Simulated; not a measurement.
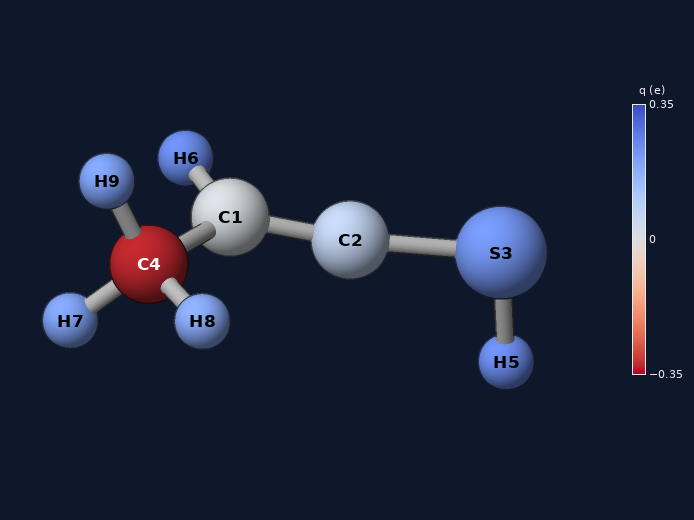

Atoms are coloured by their Mulliken charges. Charge +1, singlet. Computed geometry: PBE0-D4/def2-TZVP optimisation. No frequency run is at hand to confirm it as a minimum. Properties computed with RKS PBE0-D4/def2-TZVP.

Which atom carries the highest charge (most positive or least negative)?

Answer. H5, H6 (0.24 e).

And the lowest?

Answer. C4 (−0.33 e).

Give the Mulliken charges atom by atom.

| atom | value (e) |
| --- | --- |
| C1 | 0.01 |
| C2 | 0.06 |
| S3 | 0.22 |
| C4 | −0.33 |
| H5 | 0.24 |
| H6 | 0.24 |
| H7 | 0.19 |
| H8 | 0.17 |
| H9 | 0.19 |

Mulliken values depend strongly on the basis set and can even reverse the polarity of a bond.

Time and hardware: the PBE0-D4/def2-TZVP run behind this (9 atoms in its input) took 31 s of wall time on 2 threads of Arm Neoverse V2. The host was shared, and the program was a development build.
